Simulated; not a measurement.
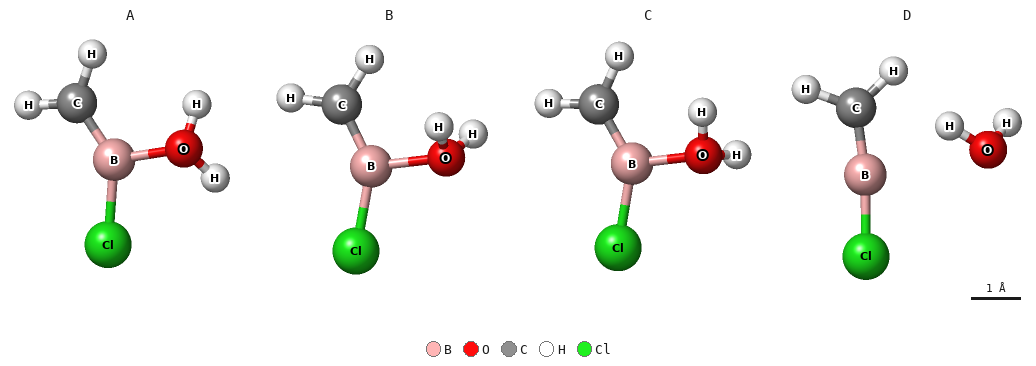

4 geometries from one relaxation of CH4BClO, in shuffled order. The picture is a ball-and-stick view, seen from a free direction.

The run was meant to prepare an end point of a later path (reaction) calculation, from a guessed geometry; whether the relaxed structure still is that end point isn't judged here.

All numbers below come from RKS PBE0/def2-SVP. Settings: no spin polarisation; force threshold 0.03 eV/Å; at most 50 steps.

Put them in the order of the run, from the start to the converged end.

Answer. D, B, C, A. They are steps 0, 7, 14, 26, at +0.730 eV, +0.121 eV, +0.052 eV relative to the last. The energy falls by 0.730 eV in 20 accepted moves (26 points after the start). The largest force component goes from 0.2 to 0.02 eV/Å. The line search rejected the trial steps at points 1, 12, 16, 19, 23, 25 of the run, counted from 0. The forces were under the threshold at step 22 (counted from 0), but the run went on from there. The atom that moves furthest after the best rigid fit is an H atom (1.20 Å). Largest moves by element: H 1.20 Å, B 0.68 Å, O 0.57 Å, Cl 0.46 Å, C 0.14 Å. Some distances before and after: B–O 2.793 → 1.597 Å, B–Cl 1.686 → 1.782 Å, B–C 1.393 → 1.415 Å, H–O 0.963 → 0.971 Å. New bonds form, among them: B–O (2.79 → 1.60 Å). Among the angles between lasting bonds that change: C–B–Cl 172.6° → 138.2°, H–O–H 103.3° → 109.1°, B–C–H 118.2° → 121.8°. Cost: 23 s on 2 threads of Intel(R) Xeon(R) 6975P-C (Granite Rapids), with other jobs on the host, peak memory 0.16 GiB.
